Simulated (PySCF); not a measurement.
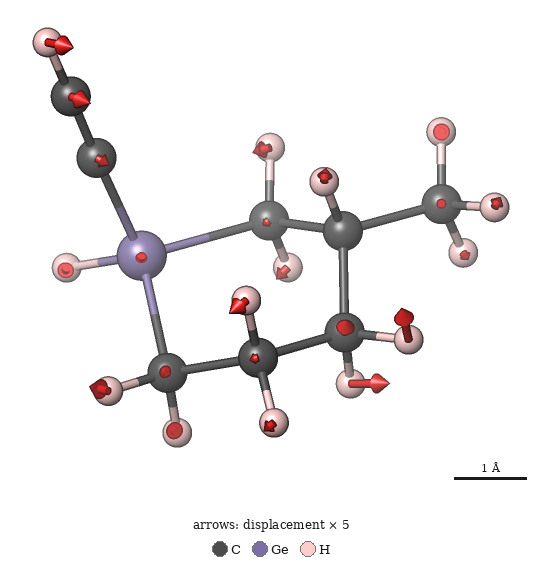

This is a relaxation of C8H14Ge. The starting structure is drawn; red arrows show the displacements, magnified 5 times. The two geometries are superimposed by the best rigid fit.

The picture is a ball-and-stick view, seen from a free direction.

The start comes from GFN2-xTB.

Level of theory: PBE0-D3(BJ)/def2-SVP geometry optimisation, gas phase (PySCF). 

Which element moves most?

Answer. Hydrogen: up to 0.15 Å, against 0.08 Å for carbon.

What did the optimiser do to the structure, and how much energy did it gain?

Answer. Over 8 geometry steps the energy falls by 9.44 kJ/mol. The largest move after the best rigid fit is that of an H atom, 0.15 Å. Largest moves by element: H 0.15 Å, C 0.08 Å, Ge 0.03 Å. Some distances before and after: C–Ge 1.978 → 1.954 Å, Ge–H 1.515 → 1.539 Å, C–H 1.053 → 1.076 Å, C–C 1.203 → 1.217 Å. Among the angles between lasting bonds that change: C–Ge–H 106.4° → 108.4°. The run took of the order of 10 core-minutes on a shared host.
